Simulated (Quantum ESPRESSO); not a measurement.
# Band extrema and thermoelectric coefficients of CaO, part 4 of 5

Wanted: the gap, valleys, effective masses and constant-relaxation-time transport of CaO.

Quantum ESPRESSO 7.5; DFT PBEsol, scalar-relativistic, plane waves, GBRV ultrasoft pseudopotentials.

So far, gap on the ground-state mesh (eV): step 2 (a first look on a coarse mesh) 3.56; step 3 (relaxation) 3.55. The relaxed cell has a = 4.767 Å (conventional setting).

## 5. Band mesh and path

Transport needs the bands over the whole zone. They are solved at fixed density on 18×18×18 points, with empty bands.

nscf.in reads:

```
&CONTROL
  verbosity = 'high'
  calculation = 'nscf'
  prefix      = 'x'
  outdir      = './tmp'
  pseudo_dir  = './pseudo'
/
&SYSTEM
  nbnd = 16
  ibrav       = 0
  nat         = 2
  ntyp        = 2
  ecutwfc     = 45.0
  ecutrho     = 270.0
  occupations = 'fixed'
/
&ELECTRONS
  diago_full_acc = .true.
  diago_thr_init = 1.0d-9
  conv_thr         = 1.0d-12
  mixing_beta      = 0.7
  electron_maxstep = 100
/
ATOMIC_SPECIES
 Ca     40.0780  Ca.upf
 O      15.9990  O.upf
CELL_PARAMETERS angstrom
     0.000000000    2.383642277    2.383642277
     2.383642277    0.000000000    2.383642277
     2.383642277    2.383642277    0.000000000
ATOMIC_POSITIONS crystal
 Ca     0.000000000   0.000000000   0.000000000
 O      0.500000000   0.500000000   0.500000000
K_POINTS automatic
 18 18 18 0 0 0
```

Run with:

```bash
> OMP_NUM_THREADS=1 mpirun -n 4 pw.x -nk 4 -in nscf.in > nscf.out
```

What it wrote:

```text
[banner, memory and clock lines left out]
Program PWSCF v.7.5

     Atomic positions and unit cell read from directory:
     ./tmp/x.save/

     Message from routine setup:
     using ibrav=0 with symmetry is DISCOURAGED, use correct ibrav instead

     G-vector sticks info

     bravais-lattice index     =            0
     lattice parameter (alat)  =       6.3702  a.u.
     unit-cell volume          =     182.7889 (a.u.)^3
     number of atoms/cell      =            2
     number of atomic types    =            2
     number of electrons       =        16.00
     number of Kohn-Sham states=           16
     kinetic-energy cutoff     =      45.0000  Ry
     charge density cutoff     =     270.0000  Ry
     Exchange-correlation= SLA  PW   PSX  PSC
                           (   1   4  10   8   0   0   0)

     celldm(1)=   6.370228  celldm(2)=   0.000000  celldm(3)=   0.000000
     celldm(4)=   0.000000  celldm(5)=   0.000000  celldm(6)=   0.000000

     crystal axes: (cart. coord. in units of alat)
               a(1) = (   0.000000   0.707107   0.707107 )
               a(2) = (   0.707107   0.000000   0.707107 )
               a(3) = (   0.707107   0.707107   0.000000 )

     reciprocal axes: (cart. coord. in units 2 pi/alat)
               b(1) = ( -0.707107  0.707107  0.707107 )
               b(2) = (  0.707107 -0.707107  0.707107 )
               b(3) = (  0.707107  0.707107 -0.707107 )

     PseudoPot. # 1 for Ca read from file:
     ./pseudo/Ca.upf
     Pseudo is Ultrasoft + core correction, Zval = 10.0
     Using radial grid of  845 points,  6 beta functions with:
                l(1) =   0
                l(2) =   0
                l(3) =   1
                l(4) =   1
                l(5) =   2
                l(6) =   2
     Q(r) pseudized with  8 coefficients,  rinner =    1.500   1.500   1.500
                                                       1.500   1.500

     PseudoPot. # 2 for O  read from file:
     ./pseudo/O.upf
     Pseudo is Ultrasoft + core correction, Zval =  6.0
     Using radial grid of  737 points,  5 beta functions with:
                l(1) =   0
                l(2) =   0
                l(3) =   1
                l(4) =   1
                l(5) =   2
     Q(r) pseudized with  8 coefficients,  rinner =    0.900   0.900   0.900
                                                       0.900   0.900

     atomic species   valence    mass     pseudopotential
     Ca               10.00    40.07800     Ca( 1.00)
     O                 6.00    15.99900     O ( 1.00)

     48 Sym. Ops., with inversion, found

   Cartesian axes

     site n.     atom                  positions (alat units)
         1        Ca     tau(   1) = (   0.0000000   0.0000000   0.0000000  )
         2        O      tau(   2) = (   0.7071068   0.7071068   0.7071068  )

   Crystallographic axes

     site n.     atom                  positions (cryst. coord.)
         1        Ca     tau(   1) = (  0.0000000  0.0000000  0.0000000  )
         2        O      tau(   2) = (  0.5000000  0.5000000  0.5000000  )

     number of k points=   195
                       cart. coord. in units 2pi/alat
        k(    1) = (   0.0000000   0.0000000   0.0000000), wk =   0.0003429
        k(    2) = (   0.0392837   0.0392837  -0.0392837), wk =   0.0027435
        k(    3) = (   0.0785674   0.0785674  -0.0785674), wk =   0.0027435
        k(    4) = (   0.1178511   0.1178511  -0.1178511), wk =   0.0027435
        k(    5) = (   0.1571348   0.1571348  -0.1571348), wk =   0.0027435
        k(    6) = (   0.1964186   0.1964186  -0.1964186), wk =   0.0027435
        [...]

                       cryst. coord.
        k(    1) = (   0.0000000   0.0000000   0.0000000), wk =   0.0003429
        k(    2) = (  -0.0000000  -0.0000000   0.0555556), wk =   0.0027435
        k(    3) = (  -0.0000000  -0.0000000   0.1111111), wk =   0.0027435
        k(    4) = (   0.0000000   0.0000000   0.1666667), wk =   0.0027435
        k(    5) = (  -0.0000000  -0.0000000   0.2222222), wk =   0.0027435
        k(    6) = (  -0.0000000  -0.0000000   0.2777778), wk =   0.0027435
        [...]

     Dense  grid:    13731 G-vectors     FFT dimensions: (  36,  36,  36)

     Smooth grid:     7391 G-vectors     FFT dimensions: (  27,  27,  27)

     Dynamical RAM for                 wfc:       0.23 MB

     Dynamical RAM for     wfc (w. buffer):       0.23 MB

     Dynamical RAM for           str. fact:       0.42 MB

     Dynamical RAM for           local pot:       0.00 MB

     Dynamical RAM for          nlocal pot:       0.44 MB

     Dynamical RAM for                qrad:       2.64 MB

     Dynamical RAM for          rho,v,vnew:       1.70 MB

     Dynamical RAM for           G-vectors:       0.84 MB

     Dynamical RAM for          h,s,v(r/c):       0.05 MB

     Dynamical RAM for          <psi|beta>:       0.01 MB

     Dynamical RAM for                 psi:       0.46 MB

     Dynamical RAM for                hpsi:       0.46 MB

     Dynamical RAM for                spsi:       0.46 MB

     Dynamical RAM for      wfcinit/wfcrot:       0.46 MB

     Dynamical RAM for           addusdens:       9.95 MB

     Check: negative core charge=   -0.000003

     The potential is recalculated from file :
     ./tmp/x.save/charge-density

     Starting wfcs are   14 randomized atomic wfcs +    2 random wfcs

     Band Structure Calculation
     Davidson diagonalization with overlap

     Computing kpt #:     1  of    49 on this pool

     Computing kpt #:     2  of    49 on this pool

     Computing kpt #:     3  of    49 on this pool

     Computing kpt #:     4  of    49 on this pool

     Computing kpt #:     5  of    49 on this pool

     Computing kpt #:     6  of    49 on this pool

     Computing kpt #:     7  of    49 on this pool

     Computing kpt #:     8  of    49 on this pool

     Computing kpt #:     9  of    49 on this pool

     Computing kpt #:    10  of    49 on this pool

     Computing kpt #:    11  of    49 on this pool

     Computing kpt #:    12  of    49 on this pool

     Computing kpt #:    13  of    49 on this pool

     Computing kpt #:    14  of    49 on this pool

     Computing kpt #:    15  of    49 on this pool

     Computing kpt #:    16  of    49 on this pool

[...]
Computing kpt #:    42  of    49 on this pool

     Computing kpt #:    43  of    49 on this pool

     Computing kpt #:    44  of    49 on this pool

     Computing kpt #:    45  of    49 on this pool

     Computing kpt #:    46  of    49 on this pool

     Computing kpt #:    47  of    49 on this pool

     Computing kpt #:    48  of    49 on this pool

     Computing kpt #:    49  of    49 on this pool

     ethr =  1.00E-09,  avg # of iterations = 17.9

     End of band structure calculation

          k = 0.0000 0.0000 0.0000 (   941 PWs)   bands (ev):

   -29.3896 -10.2128 -10.2128 -10.2128  -7.5391   7.9014   7.9014   7.9014
    12.6983  14.1737  14.1737  14.1737  15.7535  15.7535  22.7999  30.6611

          k = 0.0393 0.0393-0.0393 (   941 PWs)   bands (ev):

   -29.3861 -10.2674 -10.2145 -10.2145  -7.4826   7.7770   7.8543   7.8543
    12.8515  14.1574  14.2296  14.2296  15.8337  15.8337  22.9475  30.4012

          k = 0.0786 0.0786-0.0786 (   926 PWs)   bands (ev):

   -29.3759 -10.4140 -10.2196 -10.2196  -7.3308   7.4498   7.7233   7.7233
    13.2623  14.1286  14.3934  14.3934  16.0629  16.0629  23.3344  29.7851

          k = 0.1179 0.1179-0.1179 (   917 PWs)   bands (ev):

   -29.3603 -10.6148 -10.2274 -10.2274  -7.1217   7.0109   7.5338   7.5338
    13.8108  14.1512  14.6531  14.6531  16.4114  16.4114  23.7862  29.1506

     [... levels at further points cut ...]
          k =-0.7071 0.3143-0.0000 (   936 PWs)   bands (ev):

   -29.2345 -10.7171 -10.6992 -10.6440  -6.8595   6.5912   6.7650   6.8990
    13.7816  14.7239  16.4933  17.6814  18.0918  21.8268  21.9869  22.7018

     highest occupied, lowest unoccupied level (ev):     7.9014   11.4514

     XML data file, pseudopotentials, collected wavefunctions
```

It took 5.3 s on 4 MPI ranks of Arm Neoverse V2, shared host; peak memory 0.09 GiB.

This step gave:

```yaml
gap_on_the_band_mesh: 3.55 eV
```

## 6. Bands along a path

The levels are followed along a path through the zone.

A path through the symmetry points, for the eye.

bands.in, as its differences from nscf.in of step 5:

```diff
@@ -2,3 +2,3 @@
   verbosity = 'high'
-  calculation = 'nscf'
+  calculation = 'bands'
   prefix      = 'x'
@@ -33,3 +33,12 @@
  O      0.500000000   0.500000000   0.500000000
-K_POINTS automatic
- 18 18 18 0 0 0
+K_POINTS crystal
+ 50
+   0.000000000  0.000000000  0.000000000 1
+   0.062500000  0.000000000  0.062500000 1
+   0.125000000  0.000000000  0.125000000 1
+   0.187500000  0.000000000  0.187500000 1
+   0.250000000  0.000000000  0.250000000 1
+   0.312500000  0.000000000  0.312500000 1
+   0.375000000  0.000000000  0.375000000 1
+   0.437500000  0.000000000  0.437500000 1
+      [... 42 more points cut here ...]
```

Run with:

```bash
> OMP_NUM_THREADS=1 mpirun -n 4 pw.x -nk 4 -in bands.in > bands.out
```

What it wrote:

```text
[banner, memory and clock lines left out]
Program PWSCF v.7.5

     Atomic positions and unit cell read from directory:
     ./tmp/x.save/

     Message from routine setup:
     using ibrav=0 with symmetry is DISCOURAGED, use correct ibrav instead

     G-vector sticks info

     bravais-lattice index     =            0
     lattice parameter (alat)  =       6.3702  a.u.
     unit-cell volume          =     182.7889 (a.u.)^3
     number of atoms/cell      =            2
     number of atomic types    =            2
     number of electrons       =        16.00
     number of Kohn-Sham states=           16
     kinetic-energy cutoff     =      45.0000  Ry
     charge density cutoff     =     270.0000  Ry
     Exchange-correlation= SLA  PW   PSX  PSC
                           (   1   4  10   8   0   0   0)

     celldm(1)=   6.370228  celldm(2)=   0.000000  celldm(3)=   0.000000
     celldm(4)=   0.000000  celldm(5)=   0.000000  celldm(6)=   0.000000

     crystal axes: (cart. coord. in units of alat)
               a(1) = (   0.000000   0.707107   0.707107 )
               a(2) = (   0.707107   0.000000   0.707107 )
               a(3) = (   0.707107   0.707107   0.000000 )

     reciprocal axes: (cart. coord. in units 2 pi/alat)
               b(1) = ( -0.707107  0.707107  0.707107 )
               b(2) = (  0.707107 -0.707107  0.707107 )
               b(3) = (  0.707107  0.707107 -0.707107 )

     PseudoPot. # 1 for Ca read from file:
     ./pseudo/Ca.upf
     Pseudo is Ultrasoft + core correction, Zval = 10.0
     Using radial grid of  845 points,  6 beta functions with:
                l(1) =   0
                l(2) =   0
                l(3) =   1
                l(4) =   1
                l(5) =   2
                l(6) =   2
     Q(r) pseudized with  8 coefficients,  rinner =    1.500   1.500   1.500
                                                       1.500   1.500

     PseudoPot. # 2 for O  read from file:
     ./pseudo/O.upf
     Pseudo is Ultrasoft + core correction, Zval =  6.0
     Using radial grid of  737 points,  5 beta functions with:
                l(1) =   0
                l(2) =   0
                l(3) =   1
                l(4) =   1
                l(5) =   2
     Q(r) pseudized with  8 coefficients,  rinner =    0.900   0.900   0.900
                                                       0.900   0.900

     atomic species   valence    mass     pseudopotential
     Ca               10.00    40.07800     Ca( 1.00)
     O                 6.00    15.99900     O ( 1.00)

     48 Sym. Ops., with inversion, found

   Cartesian axes

     site n.     atom                  positions (alat units)
         1        Ca     tau(   1) = (   0.0000000   0.0000000   0.0000000  )
         2        O      tau(   2) = (   0.7071068   0.7071068   0.7071068  )

   Crystallographic axes

     site n.     atom                  positions (cryst. coord.)
         1        Ca     tau(   1) = (  0.0000000  0.0000000  0.0000000  )
         2        O      tau(   2) = (  0.5000000  0.5000000  0.5000000  )

     number of k points=    50
                       cart. coord. in units 2pi/alat
        k(    1) = (   0.0000000   0.0000000   0.0000000), wk =   0.0400000
        k(    2) = (   0.0000000   0.0883883   0.0000000), wk =   0.0400000
        k(    3) = (   0.0000000   0.1767767   0.0000000), wk =   0.0400000
        k(    4) = (  -0.0000000   0.2651650   0.0000000), wk =   0.0400000
        k(    5) = (   0.0000000   0.3535534   0.0000000), wk =   0.0400000
        k(    6) = (   0.0000000   0.4419417  -0.0000000), wk =   0.0400000
        [...]

                       cryst. coord.
        k(    1) = (   0.0000000   0.0000000   0.0000000), wk =   0.0400000
        k(    2) = (   0.0625000   0.0000000   0.0625000), wk =   0.0400000
        k(    3) = (   0.1250000   0.0000000   0.1250000), wk =   0.0400000
        k(    4) = (   0.1875000   0.0000000   0.1875000), wk =   0.0400000
        k(    5) = (   0.2500000   0.0000000   0.2500000), wk =   0.0400000
        k(    6) = (   0.3125000   0.0000000   0.3125000), wk =   0.0400000
        [...]

     Dense  grid:    13731 G-vectors     FFT dimensions: (  36,  36,  36)

     Smooth grid:     7391 G-vectors     FFT dimensions: (  27,  27,  27)

     Dynamical RAM for                 wfc:       0.23 MB

     Dynamical RAM for     wfc (w. buffer):       0.23 MB

     Dynamical RAM for           str. fact:       0.42 MB

     Dynamical RAM for           local pot:       0.00 MB

     Dynamical RAM for          nlocal pot:       0.44 MB

     Dynamical RAM for                qrad:       2.64 MB

     Dynamical RAM for          rho,v,vnew:       1.70 MB

     Dynamical RAM for           G-vectors:       0.84 MB

     Dynamical RAM for          h,s,v(r/c):       0.05 MB

     Dynamical RAM for          <psi|beta>:       0.01 MB

     Dynamical RAM for                 psi:       0.46 MB

     Dynamical RAM for                hpsi:       0.46 MB

     Dynamical RAM for                spsi:       0.46 MB

     Dynamical RAM for      wfcinit/wfcrot:       0.46 MB

     Dynamical RAM for           addusdens:       9.95 MB

     Check: negative core charge=   -0.000003

     The potential is recalculated from file :
     ./tmp/x.save/charge-density

     Starting wfcs are   14 randomized atomic wfcs +    2 random wfcs

     Band Structure Calculation
     Davidson diagonalization with overlap

     Computing kpt #:     1  of    13 on this pool

     Computing kpt #:     2  of    13 on this pool

     Computing kpt #:     3  of    13 on this pool

     Computing kpt #:     4  of    13 on this pool

     Computing kpt #:     5  of    13 on this pool

     Computing kpt #:     6  of    13 on this pool

     Computing kpt #:     7  of    13 on this pool

     Computing kpt #:     8  of    13 on this pool

     Computing kpt #:     9  of    13 on this pool

     Computing kpt #:    10  of    13 on this pool

     Computing kpt #:    11  of    13 on this pool

     Computing kpt #:    12  of    13 on this pool

     Computing kpt #:    13  of    13 on this pool

     ethr =  1.00E-09,  avg # of iterations = 17.6

     End of band structure calculation

          k = 0.0000 0.0000 0.0000 (   941 PWs)   bands (ev):

   -29.3896 -10.2128 -10.2128 -10.2128  -7.5391   7.9014   7.9014   7.9014
    12.6983  14.1737  14.1737  14.1737  15.7535  15.7535  22.7999  30.6611

          k = 0.0000 0.0884 0.0000 (   933 PWs)   bands (ev):

   -29.3837 -10.2888 -10.2225 -10.2225  -7.4477   7.6250   7.8659   7.8659
    12.9383  14.0169  14.3319  14.3319  15.7946  15.9822  23.0482  30.2219

          k = 0.0000 0.1768 0.0000 (   929 PWs)   bands (ev):

   -29.3668 -10.4673 -10.2502 -10.2502  -7.2383   7.0327   7.7784   7.7784
    13.4569  13.6111  14.7714  14.7714  15.9138  16.6086  23.7023  29.2565

          k =-0.0000 0.2652 0.0000 (   925 PWs)   bands (ev):

   -29.3417 -10.6601 -10.2915 -10.2915  -7.0364   6.4787   7.6779   7.6779
    13.0875  14.0326  15.4028  15.4028  16.0983  17.4226  24.5558  28.2048

     [... levels at further points cut ...]
          k = 0.0000 0.7071 0.0000 (   934 PWs)   bands (ev):

   -29.2357 -10.8881 -10.4674 -10.4674  -7.2974   6.5927   7.5292   7.5292
    11.4514  16.1542  16.9850  17.6754  17.6754  19.2311  21.5999  26.0516

     XML data file, pseudopotentials, collected wavefunctions
```

Wall time 2 s (4 MPI ranks); peak memory 0.09 GiB; 7.8 s of CPU time.

Electronic bands along the path, in eV, zero at the Fermi or highest occupied level of the dense run; v1 is the highest filled band, c1 the lowest empty one:

```csv
point,v3,v2,v1,c1,c2,c3,c4
Γ,0.00,0.00,0.00,4.80,6.27,6.27,6.27
X,-1.31,-0.37,-0.37,3.55,8.25,9.08,9.77
U,-1.38,-1.22,-0.81,5.12,8.11,8.78,9.25
jump to K,-1.38,-1.22,-0.81,5.12,8.11,8.78,9.25
Γ,0.00,0.00,0.00,4.80,6.27,6.27,6.27
L,-2.74,-1.26,-1.26,7.15,8.52,8.52,8.53
W,-1.34,-1.07,-1.07,6.35,6.35,8.60,9.78
X,-1.31,-0.37,-0.37,3.55,8.25,9.08,9.77
```

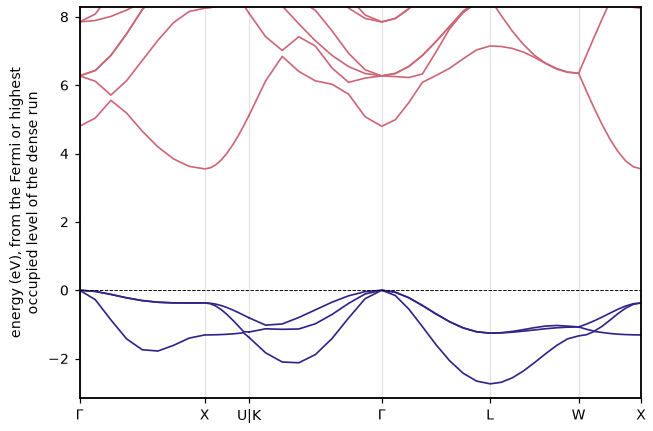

Electronic bands along the path; lines of filled and empty bands in two colours.

The path shows an indirect gap of 3.55 eV (valence top at Γ, conduction bottom at X). The least direct gap is 3.92 eV.

(Part 4 of 5 ends here.)

[Launcher and loader lines and one remark on files are left out of these logs.]

[Logs are printed without paths, hosts, clocks, repeated set-up lines and the standing remarks that a program may print on its own settings, such as how far it seeks lower states.]

[Hosts, paths, dates, database ids (printed as entryN), source tags and the programs' standing remarks are cut or masked in the printed files.]
